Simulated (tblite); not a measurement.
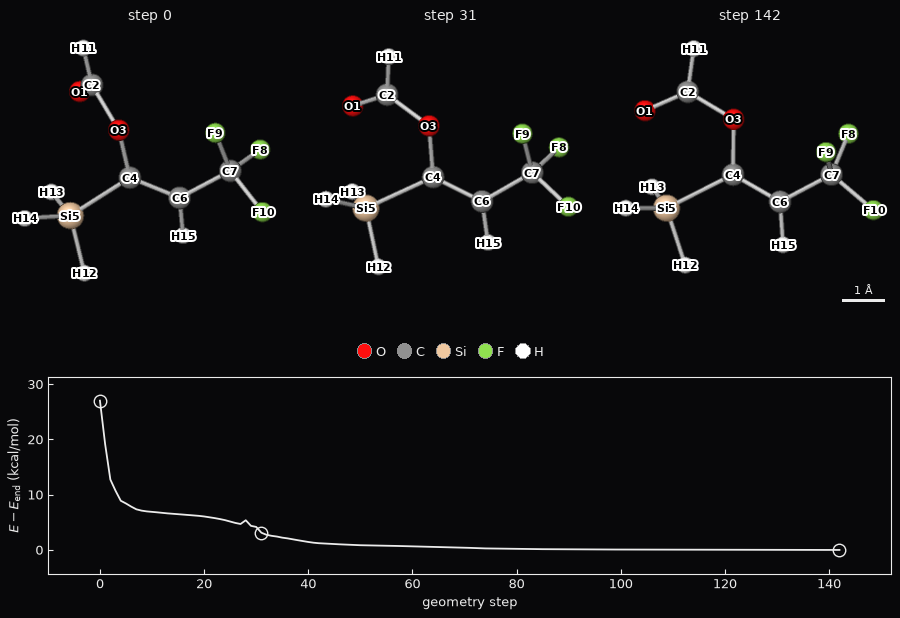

Frames of a relaxation of C₄H₅F₃O₂Si, marked on the history of the run. Style: ball-and-stick. Shown at a tilt.

The calculation used tblite, GFN2-xTB geometry optimisation, gas phase. 

**What happens along the run?**

After 142 geometry steps the energy has fallen by 27.0 kcal/mol. The atom that moves furthest after the best rigid fit is O1 (1.18 Å). By element the largest moves are O 1.18 Å, F 0.66 Å, H 0.52 Å, C 0.25 Å, Si 0.24 Å. Some distances before and after: O1–Si5 3.059 → 2.461 Å, C2–O3 1.417 → 1.312 Å, C4–Si5 1.852 → 1.915 Å, O1–C2 1.257 → 1.200 Å. Among the angles between lasting bonds that change: C4–Si5–H12 111.8° → 100.3°, O3–C2–H11 121.2° → 110.2°, O1–C2–O3 115.0° → 125.7°. Among other motions, groups turn about O3–C4 by about 60°, C6–C7 by about 45°. Cost: 5.6 s on 1 thread of Intel(R) Xeon(R) Processor @ 2.50GHz, on a shared host. From step 0 to 31: O1 moves most (0.83 Å), energy −23.9 kcal/mol. From step 31 to 142: F9 moves most (0.58 Å), energy −3.12 kcal/mol.
